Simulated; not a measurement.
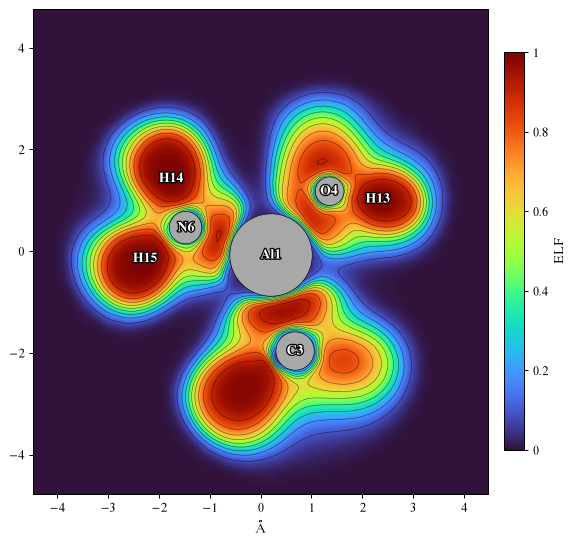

*CH6AlNO···CH4. Electron localisation function on the plane of atoms Al1, O4 and H13. Grey discs cover the atomic cores.*

The product side of a reaction path; geometry: PBE0-D4/def2-TZVP.

Computed with RKS PBE0-D4/def2-TZVPP.

```yaml
atoms:
  - { symbol: Al, position_ang: [-1.0650, 0.1791, -0.3062] }
  - { symbol: C, position_ang: [1.8343, 0.1853, 1.2531] }
  - { symbol: C, position_ang: [-0.1045, -0.3145, -1.9259] }
  - { symbol: O, position_ang: [-1.3198, 1.7933, 0.1771] }
  - { symbol: H, position_ang: [1.1252, -0.6068, 1.4995] }
  - { symbol: N, position_ang: [-1.8152, -1.0329, 0.7372] }
  - { symbol: H, position_ang: [2.5841, 0.2471, 2.0416] }
  - { symbol: H, position_ang: [1.3114, 1.1406, 1.1868] }
  - { symbol: H, position_ang: [2.3235, -0.0379, 0.3052] }
  - { symbol: H, position_ang: [0.2754, -1.3386, -1.8729] }
  - { symbol: H, position_ang: [0.7466, 0.3461, -2.1127] }
  - { symbol: H, position_ang: [-0.7545, -0.2562, -2.8048] }
  - { symbol: H, position_ang: [-0.9997, 2.5435, -0.3185] }
  - { symbol: H, position_ang: [-2.3587, -0.8217, 1.5578] }
  - { symbol: H, position_ang: [-1.7831, -2.0264, 0.5827] }
```

**Interpret the plot.**

The plane passes through Al, C, O, N and H nuclei. Al–O (1.70 Å): the ELF peaks at about 0.90 in the valence shell of O, 0.6 Å from its nucleus, and is about 0.40 at the midpoint. Al–N (1.77 Å): the ELF peaks at about 0.90 in the valence shell of N, 0.7 Å from its nucleus, and is about 0.65 at the midpoint. C–Al (1.95 Å): the ELF peaks at about 0.95 between the atoms, as expected for a polar covalent bond. O–H (0.95 Å): the ELF climbs to about 1 towards the hydrogen, as it does in any bond to H: a covalent bond by its length. N–H (1.01 Å): the ELF climbs to about 1 towards the hydrogen: an ordinary covalent bond to hydrogen. The ELF also peaks beside O4, away from the bonds: lone-pair regions.

Run time: a run of the PBE0-D4/def2-TZVPP calculation behind this (15 atoms in its input) took 1.9 s of wall time on 8 threads of Arm Neoverse V2. The command was `dft run in.yaml --threads 8 --pin off --events-out ev --progress --plain --max-ram 19148MiB`. The host was shared, and the program was a development build.
